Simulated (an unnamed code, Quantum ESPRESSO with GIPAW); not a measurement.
# Si8Li2S17: predicting 33S, 7Li and 29Si parameters site by site

The model is a thiosilicate glass of 27 atoms, Si8Li2S17, relaxed by DFT.

```xyz
27
Lattice="8.5458 -0.3329 0.3668 -0.3329 8.5018 0.2051 0.3668 0.2051 8.0926" Properties=species:S:1:pos:R:3 pbc="T T T"
Si    3.5389    4.1048    1.0751
Si    1.1692    6.0704    3.2346
Si    8.3179    2.7805    5.2185
Si    3.5194    7.9466    4.9881
Si    2.3086    1.7927    7.1887
Si    7.9666    7.4440    1.2030
Si    6.1033    1.5639    2.2018
Si    7.3212    4.5848    8.0830
Li    6.3035    7.2501    4.7488
Li    4.4999    7.6428    7.9338
S     1.4898    4.1405    4.1306
S     1.5259    0.4797    0.9260
S    -0.8664    6.5416    2.6203
S     0.5564    1.5181    6.0315
S     6.5643    0.1119    0.5167
S     2.5696    5.9892    1.6410
S     4.3761    6.3301    5.9158
S     7.2143    1.3008    4.0735
S     4.9910   -0.3547    2.9701
S     4.0224    2.3559    2.1919
S     2.6054    3.8775    7.5145
S     1.4368    7.8183    4.4101
S     5.6096    5.5645    8.8764
S     6.7345    3.8934    6.1239
S     7.6542    3.0391    1.4599
S     4.0871    1.1778    6.1427
S     8.6466    6.2504    7.6871
```

Atoms are numbered through the whole cell, in this order.

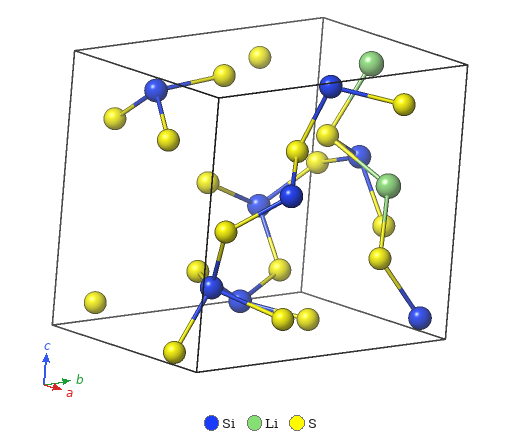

The relaxed model (silicon blue, lithium green, sulfur yellow). Bonds to atoms that aren't drawn are left out. Some periodic images of atoms are drawn too.

```
atom       surroundings    further  mean bond (Å)  bridge angle (°)
 Si1                 Q4  next 4 Si          2.152               118
 Si2                 Q4  next 4 Si          2.144               112
 Si3                 Q4  next 4 Si          2.142               119
 Si4                 Q3  next 3 Si          2.145               117
 Si5                 Q4  next 4 Si          2.145               115
 Si6                 Q4  next 4 Si          2.163               107
 Si7              Si[5]  next 5 Si          2.261               120
 Si8                 Q4  next 4 Si          2.140               111
 Li9              Li[4]          -          2.501                 -
Li10              Li[5]          -          2.597                 -
 S11   bridging Si-S-Si          -          2.140               117
 S12   bridging Si-S-Si          -          2.171               109
 S13   bridging Si-S-Si  near 1 Li          2.183               103
 S14   bridging Si-S-Si          -          2.126               121
 S15   bridging Si-S-Si  near 1 Li          2.209               110
 S16   bridging Si-S-Si  near 1 Li          2.158               121
 S17  non-bridging Si-S  near 2 Li          2.051                 -
 S18   bridging Si-S-Si  near 1 Li          2.182               129
 S19   bridging Si-S-Si  near 1 Li          2.249               127
 S20   bridging Si-S-Si          -          2.179               120
 S21   bridging Si-S-Si          -          2.139               114
 S22   bridging Si-S-Si          -          2.144               109
 S23   bridging Si-S-Si  near 1 Li          2.131               115
 S24   bridging Si-S-Si          -          2.148               110
 S25   bridging Si-S-Si          -          2.187               115
 S26   bridging Si-S-Si  near 1 Li          2.184               116
 S27   bridging Si-S-Si          -          2.160               106
```

**Question.** What NMR parameters does DFT with PBE give for these sites (GIPAW shieldings, PAW field gradients)?

Reference lines, from the same functional and files: 7Li: δ = (88.02 − σ), zero at aqueous Li+, fitted to 7 measured sites in Li2CO3, Li2O, Li2S, Li2Si2O5, Li3PO4, LiF and SrLi2SiO4, with a scatter of 0.56 ppm (standard error over the points kept). Those crystals were relaxed in atoms and cell by the unnamed code on the PAW set used for this model (soft_1). The σ that goes into the line is σ_iso plus the shape term of a spherical sample, 8.1 ppm here. Of the shifts, all of 7Li (fitted from -0.65 to 2.8 ppm) lie beyond the fitted range, where the error can exceed the scatter.

σ_iso holds no macroscopic shape term. C_Q is for 33S and 7Li.

```
atom  σ_iso (ppm)  span (ppm)  δ_iso (ppm)  C_Q (MHz)   η_Q
 Si1        316.0       163.3            -          -     -
 Si2        311.4        94.6            -          -     -
 Si3        326.6        84.0            -          -     -
 Si4        319.0       145.5            -          -     -
 Si5        316.6        68.1            -          -     -
 Si6        303.3        64.7            -          -     -
 Si7        396.3       208.2            -          -     -
 Si8        316.0        86.2            -          -     -
 Li9        80.81        11.6        -0.91      0.152  0.55
Li10        81.32         5.2        -1.42     -0.119  0.98
 S11        445.9       230.9            -       23.8  0.81
 S12        394.7       138.7            -       24.7  0.86
 S13        439.7       166.2            -       25.9  0.66
 S14        462.5        35.2            -       23.3  0.96
 S15        265.3       447.2            -       27.3  0.64
 S16        332.3       273.2            -       23.9  0.89
 S17        457.7        69.1            -     -17.17  0.19
 S18        290.3       386.2            -       23.7  0.95
 S19        159.9       315.8            -     -19.22  0.91
 S20        394.6       120.0            -      -23.7  0.91
 S21        372.6       172.5            -       23.8  0.83
 S22        377.7       153.0            -       22.0  0.87
 S23        465.1       208.9            -       22.9  0.68
 S24        418.3       106.7            -       23.6  0.73
 S25        294.3       365.1            -       25.5  0.75
 S26        409.4       149.2            -      -20.7  1.00
 S27        375.1       102.3            -       24.0  0.82
```

The mean 29Si shift (read from the shieldings) doesn't fall clearly at every step from Q3 to Q4 here (+4.0 ppm per bridge), as the usual order would have it; the classes hold few atoms. Over the 16 sites of class bridging Si-S-Si, σ_iso falls with the mean bond length, by 21 ppm for each 0.01 Å (correlation -0.82). Over the 6 sites of class Q4, σ_iso rises with the mean bridging angle, by 1.6 ppm for each degree (correlation +0.89; few points, so a rough guide). The shares of structural units belong to this one small cell, cooled at 20 K/ps, and are not those of a real glass; strain and the lack of motion tend to raise C_Q of tetrahedral and modifier sites. The network was inherited from an oxide model and only relaxed after the swap, so homopolar bonds and edge-sharing tetrahedra are likely too rare. The k mesh (2×2×2, shifted) is coarse and was not converged for this cell.

Wall times in the study that this comes from, which may hold more runs than are used here (PBE, Li2Si8S17, 27 atoms, k-mesh 2×2×2), on shared hosts:

| program | run | cutoff | hardware | wall time |
| --- | --- | --- | --- | --- |
| unnamed code | SCF and fields at the nuclei | 420 eV | 4 threads of Arm Neoverse V1 | 14 s |

Each time is that of one step. Some steps read the files of earlier runs, which need not all be listed here.

[Logs are printed without paths, hosts, clocks, repeated set-up lines and the standing remarks that a program may print on its own settings, such as how far it seeks lower states.]

[Hosts, paths, dates, database ids (printed as entryN), source tags and the programs' standing remarks are cut or masked in the printed files.]

[Where a shifted k mesh is named, it is that of the shielding runs; field gradients and relaxations by the unnamed code can have run on the unshifted mesh.]

[This study's Quantum ESPRESSO runs used a patched development version (8.0dev).]
